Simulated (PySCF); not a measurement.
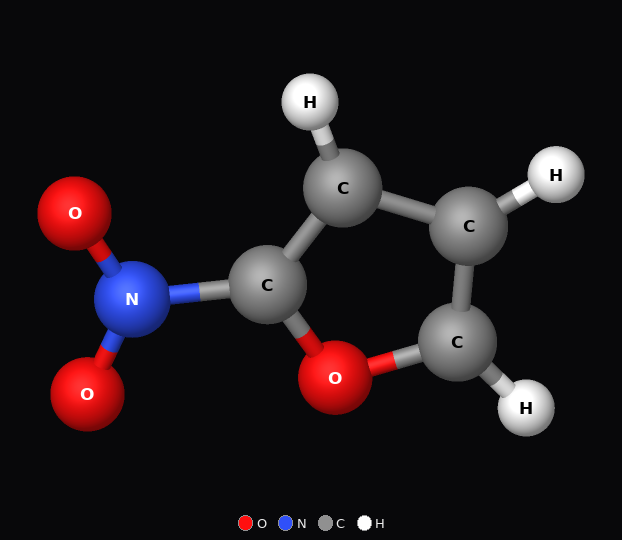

The computed structure is the end point of a PBE0-D3(BJ)/def2-SVP optimisation. No frequency run is at hand to confirm it as a minimum. Program: PySCF 2.14.0.

Compare dipole (D), HOMO energy (eV) at these levels: PBE/pcSseg-1; PBE0/6-311+G(2d,p); PBE0/6-31G; PBE0/6-31G*; PBE0/STO-3G; PBE0/pcSseg-1.

```tsv
level	dipole (D)	HOMO energy (eV)
PBE/pcSseg-1	4.77	−6.79
PBE0/6-311+G(2d,p)	5.11	−7.81
PBE0/6-31G	5.41	−7.90
PBE0/6-31G*	4.92	−7.56
PBE0/STO-3G	3.20	−4.69
PBE0/pcSseg-1	5.02	−7.88
```

Timing: 6 timed runs behind this (inputs of 11 atoms) took 6.8 to 34 s of wall time each (median 18 s), on one thread of AMD EPYC 7R43. The hosts were shared with other jobs.
